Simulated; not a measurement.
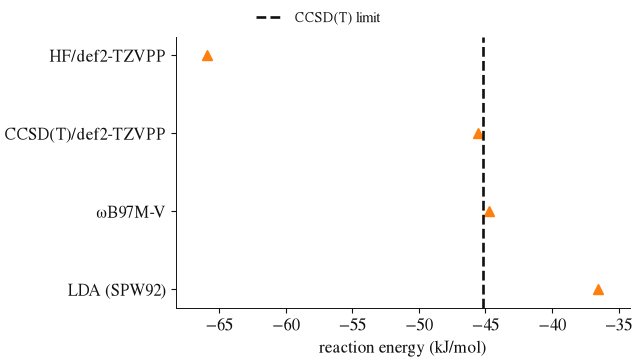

Electronic reaction energy of C₄H₉FO (COCCCF) + H₂ ([H][H]) → C₃H₈O (CCOC) + CH₃F (CF) (SMILES in brackets) at several levels (functionals in def2-TZVPP unless a basis is named), isolated molecules at PBE0-D4 triple-zeta geometries, minima by their frequencies, no zero-point or thermal terms. The line is frozen-core CCSD(T) at the basis limit (MP2 extrapolated from triple and quadruple zeta, plus CCSD(T) less MP2 in a smaller set). The distance of CCSD(T)/def2-TZVPP to the limit includes basis error.

Question: Which level comes closest to the line (CCSD(T) limit), and which misses most?

Answer: Closest CCSD(T)/def2-TZVPP (−45.5 kJ/mol), against −45.2 kJ/mol; farthest HF/def2-TZVPP (−65.9 kJ/mol).

Question: Give the values.

Answer:
| level | kJ/mol | less CCSD(T) limit |
| --- | --- | --- |
| HF/def2-TZVPP | −65.9 | −20.7 |
| CCSD(T)/def2-TZVPP | −45.5 | −0.3 |
| ωB97M-V | −44.7 | 0.5 |
| LDA (SPW92) | −36.5 | 8.7 |
| CCSD(T) limit | −45.2 | 0.0 |

Caveats: one conformer of each flexible molecule.
